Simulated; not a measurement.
## Molecular dynamics, with input and output: GeH₆O (part 1 of 3)

System: GeH₆O.
Method: RKS PBE0-D4/def2-SVP.

It belongs to a series of runs on one base structure; here: dynamics from the highest image of the converged band. Figures and captions count atoms from 1; the log counts them from 0 in places.

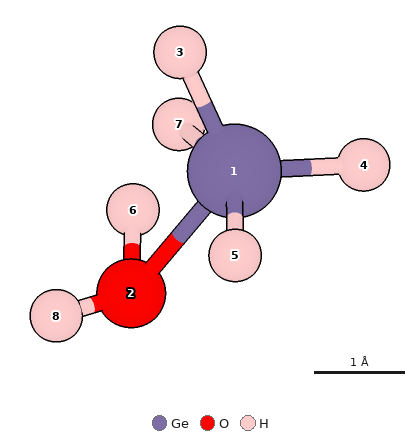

Figure 1. The input geometry (ball-and-stick view, seen at a tilt; atoms are numbered from 1 in the order of the input). Sticks mark near contacts.

**Input file**
```yaml
crystal:
  periodic: [false, false, false]
  atoms:
    - { symbol: Ge, position_ang: [-0.387349, 0.37619, -0.508651] }
    - { symbol: O, position_ang: [0.62297, -1.101215, 0.417107] }
    - { symbol: H, position_ang: [0.130782, 1.824935, -0.462141] }
    - { symbol: H, position_ang: [-1.911359, 0.20303, -0.497773] }
    - { symbol: H, position_ang: [0.124063, -0.201688, -1.864426] }
    - { symbol: H, position_ang: [0.25311, -0.391521, 1.257891] }
    - { symbol: H, position_ang: [-0.408017, 0.460665, 1.409035] }
    - { symbol: H, position_ang: [1.575703, -1.170395, 0.249058] }
basis:
  gaussian: { orbitals: def2-SVP }
hamiltonian:
  xc: pbe0
  dispersion: d4
md:
  timestep: 0.5
  n_steps: 200
  ensemble: nve
  temperature: 100.0
  initial_velocities: maxwell_boltzmann
  seed: 2633
```

Launch command:
```bash
dft run input.yaml --threads 2 --pin off --max-ram 3072MiB --backend cpu --events-out ev --progress --plain --runs-dir out
```

**Log**
```
Engine: dft, aarch64-unknown-linux-gnu
Functional definition: PBE0
  parameter a = 0.25
  parameter kappa = 0.804
  parameter beta = 0.06672455060314922
  exchange = (1 - a)*pbe_x(kappa = kappa, mu = beta*pi^2/3) + a*exact_x
  correlation = pbe_c(beta = beta)
815 factors; integrals over basis functions are off by at most 4.3e-4 eV
mean field evaluation 1: about -58639.3721 eV, gradient 4.2e1 eV
mean field evaluation 2: about -58632.4898 eV, gradient 7.4e1 eV
mean field evaluation 4: about -58642.3306 eV, gradient 1.8e0 eV
mean field evaluation 8: about -58642.3282 eV, gradient 8.6e-3 eV
mean field -58642.32818697 eV, -2155.0658116734 hartree, gradient 1.5e-5 eV, S^2 0.000000; 0 other end points of the search recorded, 0 dependent functions left out
the calculation of the forces begins
reference -58642.32821136 eV, -2155.0658125696 hartree; 23, 23 occupied and 53, 53 virtual orbitals, 815 factors
md step     0: t =     0.00 fs  T =   100.0 K  F+E_penalty+E_count = -58642.41557184 eV  E_kin = 0.077556 eV  conserved = -58642.33801584 eV  (23 SCF iters)
these checks for a lower state are left out or cut short: starts, cluster_reference, orbital_swaps, neighbouring_geometries, increment
815 factors; integrals over basis functions are off by at most 4.2e-4 eV
mean field evaluation 16: about -58642.3330 eV, gradient 4.0e-4 eV
mean field -58642.32744532 eV, -2155.0657844184 hartree, gradient 2.8e-5 eV, S^2 0.000000; 0 other end points of the search recorded, 0 dependent functions left out
the calculation of the forces begins
reference -58642.32746970 eV, -2155.0657853142 hartree; 23, 23 occupied and 53, 53 virtual orbitals, 815 factors
md step     1: t =     0.50 fs  T =    99.0 K  F+E_penalty+E_count = -58642.41481551 eV  E_kin = 0.076806 eV  conserved = -58642.33800946 eV  (25 SCF iters)
[... from here on the SCF iterations and repeated set-up lines of each step are left out, up to the last step ...]
md step     2: t =     1.00 fs  T =    96.4 K  F+E_penalty+E_count = -58642.41273870 eV  E_kin = 0.074749 eV  conserved = -58642.33798998 eV  (24 SCF iters)
md step     3: t =     1.50 fs  T =    92.4 K  F+E_penalty+E_count = -58642.40965291 eV  E_kin = 0.071690 eV  conserved = -58642.33796243 eV  (24 SCF iters)
md step     4: t =     2.00 fs  T =    87.8 K  F+E_penalty+E_count = -58642.40599595 eV  E_kin = 0.068062 eV  conserved = -58642.33793372 eV  (22 SCF iters)
md step     5: t =     2.50 fs  T =    82.9 K  F+E_penalty+E_count = -58642.40222400 eV  E_kin = 0.064314 eV  conserved = -58642.33790992 eV  (22 SCF iters)
md step     6: t =     3.00 fs  T =    78.4 K  F+E_penalty+E_count = -58642.39871489 eV  E_kin = 0.060820 eV  conserved = -58642.33789476 eV  (22 SCF iters)
md step     7: t =     3.50 fs  T =    74.6 K  F+E_penalty+E_count = -58642.39571030 eV  E_kin = 0.057822 eV  conserved = -58642.33788856 eV  (22 SCF iters)
md step     8: t =     4.00 fs  T =    71.5 K  F+E_penalty+E_count = -58642.39331107 eV  E_kin = 0.055422 eV  conserved = -58642.33788867 eV  (22 SCF iters)
md step     9: t =     4.50 fs  T =    69.1 K  F+E_penalty+E_count = -58642.39151899 eV  E_kin = 0.053628 eV  conserved = -58642.33789099 eV  (22 SCF iters)
md step    10: t =     5.00 fs  T =    67.6 K  F+E_penalty+E_count = -58642.39030155 eV  E_kin = 0.052410 eV  conserved = -58642.33789159 eV  (22 SCF iters)
md step    11: t =     5.50 fs  T =    66.7 K  F+E_penalty+E_count = -58642.38965044 eV  E_kin = 0.051762 eV  conserved = -58642.33788877 eV  (23 SCF iters)
md step    12: t =     6.00 fs  T =    66.7 K  F+E_penalty+E_count = -58642.38960908 eV  E_kin = 0.051726 eV  conserved = -58642.33788298 eV  (22 SCF iters)
md step    13: t =     6.50 fs  T =    67.6 K  F+E_penalty+E_count = -58642.39026788 eV  E_kin = 0.052393 eV  conserved = -58642.33787517 eV  (24 SCF iters)
md step    14: t =     7.00 fs  T =    69.5 K  F+E_penalty+E_count = -58642.39174926 eV  E_kin = 0.053884 eV  conserved = -58642.33786522 eV  (24 SCF iters)
md step    15: t =     7.50 fs  T =    72.7 K  F+E_penalty+E_count = -58642.39421250 eV  E_kin = 0.056362 eV  conserved = -58642.33785031 eV  (24 SCF iters)
md step    16: t =     8.00 fs  T =    77.5 K  F+E_penalty+E_count = -58642.39789911 eV  E_kin = 0.060074 eV  conserved = -58642.33782549 eV  (25 SCF iters)
md step    17: t =     8.50 fs  T =    84.4 K  F+E_penalty+E_count = -58642.40321053 eV  E_kin = 0.065425 eV  conserved = -58642.33778589 eV  (25 SCF iters)
md step    18: t =     9.00 fs  T =    94.2 K  F+E_penalty+E_count = -58642.41078535 eV  E_kin = 0.073056 eV  conserved = -58642.33772925 eV  (25 SCF iters)
md step    19: t =     9.50 fs  T =   108.2 K  F+E_penalty+E_count = -58642.42153677 eV  E_kin = 0.083879 eV  conserved = -58642.33765782 eV  (23 SCF iters)
md step    20: t =    10.00 fs  T =   127.7 K  F+E_penalty+E_count = -58642.43662241 eV  E_kin = 0.099043 eV  conserved = -58642.33757950 eV  (23 SCF iters)
md step    21: t =    10.50 fs  T =   154.5 K  F+E_penalty+E_count = -58642.45733161 eV  E_kin = 0.119824 eV  conserved = -58642.33750786 eV  (23 SCF iters)
md step    22: t =    11.00 fs  T =   190.1 K  F+E_penalty+E_count = -58642.48488496 eV  E_kin = 0.147420 eV  conserved = -58642.33746511 eV  (23 SCF iters)
md step    23: t =    11.50 fs  T =   235.5 K  F+E_penalty+E_count = -58642.52012745 eV  E_kin = 0.182648 eV  conserved = -58642.33747948 eV  (23 SCF iters)
md step    24: t =    12.00 fs  T =   290.9 K  F+E_penalty+E_count = -58642.56316235 eV  E_kin = 0.225605 eV  conserved = -58642.33755759 eV  (24 SCF iters)
md step    25: t =    12.50 fs  T =   355.6 K  F+E_penalty+E_count = -58642.61337217 eV  E_kin = 0.275777 eV  conserved = -58642.33759479 eV  (24 SCF iters)
md step    26: t =    13.00 fs  T =   428.9 K  F+E_penalty+E_count = -58642.67032087 eV  E_kin = 0.332619 eV  conserved = -58642.33770142 eV  (23 SCF iters)
md step    27: t =    13.50 fs  T =   508.7 K  F+E_penalty+E_count = -58642.73255436 eV  E_kin = 0.394533 eV  conserved = -58642.33802150 eV  (23 SCF iters, 3 dispersion substeps)
md step    28: t =    14.00 fs  T =   590.2 K  F+E_penalty+E_count = -58642.79608953 eV  E_kin = 0.457754 eV  conserved = -58642.33833588 eV  (24 SCF iters, 3 dispersion substeps)
md step    29: t =    14.50 fs  T =   669.0 K  F+E_penalty+E_count = -58642.85729838 eV  E_kin = 0.518856 eV  conserved = -58642.33844189 eV  (24 SCF iters, 3 dispersion substeps)
md step    30: t =    15.00 fs  T =   745.3 K  F+E_penalty+E_count = -58642.91620697 eV  E_kin = 0.578033 eV  conserved = -58642.33817417 eV  (23 SCF iters, 3 dispersion substeps)
md step    31: t =    15.50 fs  T =   826.0 K  F+E_penalty+E_count = -58642.97829414 eV  E_kin = 0.640646 eV  conserved = -58642.33764830 eV  (23 SCF iters, 3 dispersion substeps)
md step    32: t =    16.00 fs  T =   921.6 K  F+E_penalty+E_count = -58643.05213024 eV  E_kin = 0.714782 eV  conserved = -58642.33734800 eV  (22 SCF iters, 3 dispersion substeps)
md step    33: t =    16.50 fs  T =  1037.3 K  F+E_penalty+E_count = -58643.14219053 eV  E_kin = 0.804496 eV  conserved = -58642.33769490 eV  (22 SCF iters, 3 dispersion substeps)
md step    34: t =    17.00 fs  T =  1166.3 K  F+E_penalty+E_count = -58643.24301799 eV  E_kin = 0.904501 eV  conserved = -58642.33851730 eV  (23 SCF iters, 3 dispersion substeps)
md step    35: t =    17.50 fs  T =  1292.8 K  F+E_penalty+E_count = -58643.34186253 eV  E_kin = 1.002649 eV  conserved = -58642.33921322 eV  (22 SCF iters, 3 dispersion substeps)
md step    36: t =    18.00 fs  T =  1403.0 K  F+E_penalty+E_count = -58643.42752218 eV  E_kin = 1.088147 eV  conserved = -58642.33937479 eV  (22 SCF iters, 3 dispersion substeps)
md step    37: t =    18.50 fs  T =  1492.7 K  F+E_penalty+E_count = -58643.49670526 eV  E_kin = 1.157662 eV  conserved = -58642.33904307 eV  (23 SCF iters, 3 dispersion substeps)
md step    38: t =    19.00 fs  T =  1567.1 K  F+E_penalty+E_count = -58643.55384975 eV  E_kin = 1.215345 eV  conserved = -58642.33850440 eV  (23 SCF iters, 3 dispersion substeps)
md step    39: t =    19.50 fs  T =  1636.0 K  F+E_penalty+E_count = -58643.60681427 eV  E_kin = 1.268780 eV  conserved = -58642.33803444 eV  (22 SCF iters, 3 dispersion substeps)
md step    40: t =    20.00 fs  T =  1708.0 K  F+E_penalty+E_count = -58643.66244185 eV  E_kin = 1.324657 eV  conserved = -58642.33778437 eV  (22 SCF iters, 3 dispersion substeps)
md step    41: t =    20.50 fs  T =  1787.7 K  F+E_penalty+E_count = -58643.72430105 eV  E_kin = 1.386483 eV  conserved = -58642.33781847 eV  (22 SCF iters, 3 dispersion substeps)
md step    42: t =    21.00 fs  T =  1874.4 K  F+E_penalty+E_count = -58643.79188526 eV  E_kin = 1.453715 eV  conserved = -58642.33817066 eV  (22 SCF iters, 3 dispersion substeps)
md step    43: t =    21.50 fs  T =  1961.4 K  F+E_penalty+E_count = -58643.85995400 eV  E_kin = 1.521151 eV  conserved = -58642.33880309 eV  (22 SCF iters, 3 dispersion substeps)
md step    44: t =    22.00 fs  T =  2036.6 K  F+E_penalty+E_count = -58643.91898300 eV  E_kin = 1.579500 eV  conserved = -58642.33948350 eV  (22 SCF iters, 3 dispersion substeps)
md step    45: t =    22.50 fs  T =  2087.9 K  F+E_penalty+E_count = -58643.95905763 eV  E_kin = 1.619289 eV  conserved = -58642.33976874 eV  (22 SCF iters, 3 dispersion substeps)
md step    46: t =    23.00 fs  T =  2111.5 K  F+E_penalty+E_count = -58643.97686407 eV  E_kin = 1.637606 eV  conserved = -58642.33925849 eV  (22 SCF iters, 3 dispersion substeps)
md step    47: t =    23.50 fs  T =  2118.6 K  F+E_penalty+E_count = -58643.98119214 eV  E_kin = 1.643065 eV  conserved = -58642.33812677 eV  (22 SCF iters, 3 dispersion substeps)
md step    48: t =    24.00 fs  T =  2130.2 K  F+E_penalty+E_count = -58643.98942509 eV  E_kin = 1.652085 eV  conserved = -58642.33733965 eV  (22 SCF iters, 3 dispersion substeps)
md step    49: t =    24.50 fs  T =  2160.4 K  F+E_penalty+E_count = -58644.01322464 eV  E_kin = 1.675512 eV  conserved = -58642.33771242 eV  (22 SCF iters, 3 dispersion substeps)
md step    50: t =    25.00 fs  T =  2202.6 K  F+E_penalty+E_count = -58644.04708908 eV  E_kin = 1.708261 eV  conserved = -58642.33882781 eV  (22 SCF iters, 3 dispersion substeps)
md step    51: t =    25.50 fs  T =  2236.6 K  F+E_penalty+E_count = -58644.07419299 eV  E_kin = 1.734581 eV  conserved = -58642.33961234 eV  (22 SCF iters, 3 dispersion substeps)
md step    52: t =    26.00 fs  T =  2246.6 K  F+E_penalty+E_count = -58644.08193172 eV  E_kin = 1.742367 eV  conserved = -58642.33956497 eV  (22 SCF iters, 3 dispersion substeps)
md step    53: t =    26.50 fs  T =  2232.0 K  F+E_penalty+E_count = -58644.07001916 eV  E_kin = 1.731079 eV  conserved = -58642.33893993 eV  (22 SCF iters, 3 dispersion substeps)
md step    54: t =    27.00 fs  T =  2203.8 K  F+E_penalty+E_count = -58644.04742806 eV  E_kin = 1.709215 eV  conserved = -58642.33821278 eV  (23 SCF iters, 3 dispersion substeps)
md step    55: t =    27.50 fs  T =  2175.8 K  F+E_penalty+E_count = -58644.02516007 eV  E_kin = 1.687446 eV  conserved = -58642.33771380 eV  (22 SCF iters, 3 dispersion substeps)
md step    56: t =    28.00 fs  T =  2157.5 K  F+E_penalty+E_count = -58644.01083035 eV  E_kin = 1.673260 eV  conserved = -58642.33757051 eV  (22 SCF iters, 3 dispersion substeps)
md step    57: t =    28.50 fs  T =  2151.8 K  F+E_penalty+E_count = -58644.00662477 eV  E_kin = 1.668817 eV  conserved = -58642.33780760 eV  (22 SCF iters, 3 dispersion substeps)
md step    58: t =    29.00 fs  T =  2154.0 K  F+E_penalty+E_count = -58644.00894869 eV  E_kin = 1.670558 eV  conserved = -58642.33839067 eV  (22 SCF iters, 3 dispersion substeps)
md step    59: t =    29.50 fs  T =  2153.0 K  F+E_penalty+E_count = -58644.00890790 eV  E_kin = 1.669775 eV  conserved = -58642.33913258 eV  (22 SCF iters, 3 dispersion substeps)
md step    60: t =    30.00 fs  T =  2134.9 K  F+E_penalty+E_count = -58643.99539469 eV  E_kin = 1.655773 eV  conserved = -58642.33962170 eV  (23 SCF iters, 3 dispersion substeps)
md step    61: t =    30.50 fs  T =  2091.8 K  F+E_penalty+E_count = -58643.96171502 eV  E_kin = 1.622339 eV  conserved = -58642.33937592 eV  (22 SCF iters, 3 dispersion substeps)
md step    62: t =    31.00 fs  T =  2029.9 K  F+E_penalty+E_count = -58643.91263792 eV  E_kin = 1.574314 eV  conserved = -58642.33832353 eV  (22 SCF iters, 3 dispersion substeps)
md step    63: t =    31.50 fs  T =  1969.4 K  F+E_penalty+E_count = -58643.86459943 eV  E_kin = 1.527359 eV  conserved = -58642.33724023 eV  (22 SCF iters, 3 dispersion substeps)
md step    64: t =    32.00 fs  T =  1929.7 K  F+E_penalty+E_count = -58643.83378865 eV  E_kin = 1.496612 eV  conserved = -58642.33717641 eV  (22 SCF iters, 3 dispersion substeps)
md step    65: t =    32.50 fs  T =  1912.2 K  F+E_penalty+E_count = -58643.82118162 eV  E_kin = 1.483039 eV  conserved = -58642.33814301 eV  (22 SCF iters, 3 dispersion substeps)
md step    66: t =    33.00 fs  T =  1899.6 K  F+E_penalty+E_count = -58643.81238405 eV  E_kin = 1.473282 eV  conserved = -58642.33910227 eV  (22 SCF iters, 3 dispersion substeps)
md step    67: t =    33.50 fs  T =  1873.6 K  F+E_penalty+E_count = -58643.79238322 eV  E_kin = 1.453100 eV  conserved = -58642.33928317 eV  (22 SCF iters, 3 dispersion substeps)
md step    68: t =    34.00 fs  T =  1829.2 K  F+E_penalty+E_count = -58643.75738961 eV  E_kin = 1.418634 eV  conserved = -58642.33875524 eV  (22 SCF iters, 3 dispersion substeps)
md step    69: t =    34.50 fs  T =  1775.1 K  F+E_penalty+E_count = -58643.71468554 eV  E_kin = 1.376698 eV  conserved = -58642.33798780 eV  (22 SCF iters, 3 dispersion substeps)
md step    70: t =    35.00 fs  T =  1725.7 K  F+E_penalty+E_count = -58643.67578791 eV  E_kin = 1.338411 eV  conserved = -58642.33737684 eV  (22 SCF iters, 3 dispersion substeps)
md step    71: t =    35.50 fs  T =  1692.9 K  F+E_penalty+E_count = -58643.65007508 eV  E_kin = 1.312963 eV  conserved = -58642.33711248 eV  (23 SCF iters, 3 dispersion substeps)
md step    72: t =    36.00 fs  T =  1681.9 K  F+E_penalty+E_count = -58643.64164058 eV  E_kin = 1.304396 eV  conserved = -58642.33724504 eV  (22 SCF iters, 3 dispersion substeps)
md step    73: t =    36.50 fs  T =  1690.0 K  F+E_penalty+E_count = -58643.64848561 eV  E_kin = 1.310733 eV  conserved = -58642.33775277 eV  (23 SCF iters, 3 dispersion substeps)
md step    74: t =    37.00 fs  T =  1707.6 K  F+E_penalty+E_count = -58643.66281447 eV  E_kin = 1.324320 eV  conserved = -58642.33849427 eV  (22 SCF iters, 3 dispersion substeps)
md step    75: t =    37.50 fs  T =  1720.4 K  F+E_penalty+E_count = -58643.67338420 eV  E_kin = 1.334260 eV  conserved = -58642.33912387 eV  (23 SCF iters, 3 dispersion substeps)
md step    76: t =    38.00 fs  T =  1717.5 K  F+E_penalty+E_count = -58643.67119793 eV  E_kin = 1.332047 eV  conserved = -58642.33915124 eV  (22 SCF iters, 3 dispersion substeps)
md step    77: t =    38.50 fs  T =  1700.1 K  F+E_penalty+E_count = -58643.65688767 eV  E_kin = 1.318557 eV  conserved = -58642.33833074 eV  (22 SCF iters, 3 dispersion substeps)
md step    78: t =    39.00 fs  T =  1684.4 K  F+E_penalty+E_count = -58643.64358352 eV  E_kin = 1.306376 eV  conserved = -58642.33720785 eV  (22 SCF iters, 3 dispersion substeps)
md step    79: t =    39.50 fs  T =  1690.7 K  F+E_penalty+E_count = -58643.64813791 eV  E_kin = 1.311248 eV  conserved = -58642.33688967 eV  (22 SCF iters, 3 dispersion substeps)
md step    80: t =    40.00 fs  T =  1724.5 K  F+E_penalty+E_count = -58643.67519053 eV  E_kin = 1.337451 eV  conserved = -58642.33773980 eV  (22 SCF iters, 3 dispersion substeps)
md step    81: t =    40.50 fs  T =  1770.6 K  F+E_penalty+E_count = -58643.71209041 eV  E_kin = 1.373213 eV  conserved = -58642.33887736 eV  (22 SCF iters, 3 dispersion substeps)
md step    82: t =    41.00 fs  T =  1807.7 K  F+E_penalty+E_count = -58643.74129975 eV  E_kin = 1.401953 eV  conserved = -58642.33934669 eV  (22 SCF iters, 3 dispersion substeps)
md step    83: t =    41.50 fs  T =  1825.3 K  F+E_penalty+E_count = -58643.75463826 eV  E_kin = 1.415617 eV  conserved = -58642.33902151 eV  (22 SCF iters, 3 dispersion substeps)
md step    84: t =    42.00 fs  T =  1828.0 K  F+E_penalty+E_count = -58643.75607870 eV  E_kin = 1.417751 eV  conserved = -58642.33832774 eV  (22 SCF iters, 3 dispersion substeps)
md step    85: t =    42.50 fs  T =  1828.5 K  F+E_penalty+E_count = -58643.75581756 eV  E_kin = 1.418113 eV  conserved = -58642.33770499 eV  (23 SCF iters, 3 dispersion substeps)
md step    86: t =    43.00 fs  T =  1838.7 K  F+E_penalty+E_count = -58643.76337972 eV  E_kin = 1.425985 eV  conserved = -58642.33739477 eV  (23 SCF iters, 3 dispersion substeps)
md step    87: t =    43.50 fs  T =  1864.6 K  F+E_penalty+E_count = -58643.78356625 eV  E_kin = 1.446092 eV  conserved = -58642.33747379 eV  (23 SCF iters, 3 dispersion substeps)
md step    88: t =    44.00 fs  T =  1904.6 K  F+E_penalty+E_count = -58643.81510395 eV  E_kin = 1.477168 eV  conserved = -58642.33793594 eV  (22 SCF iters, 3 dispersion substeps)
md step    89: t =    44.50 fs  T =  1949.7 K  F+E_penalty+E_count = -58643.85078929 eV  E_kin = 1.512125 eV  conserved = -58642.33866468 eV  (23 SCF iters, 3 dispersion substeps)
```

Timing: the PBE0-D4/def2-SVP dynamics run behind this (8 atoms in its input) took 2.9 min (wall time) on 2 threads of Arm Neoverse V2, with a peak memory of 0.18 GiB. The host was shared with other jobs. The program was a development build.
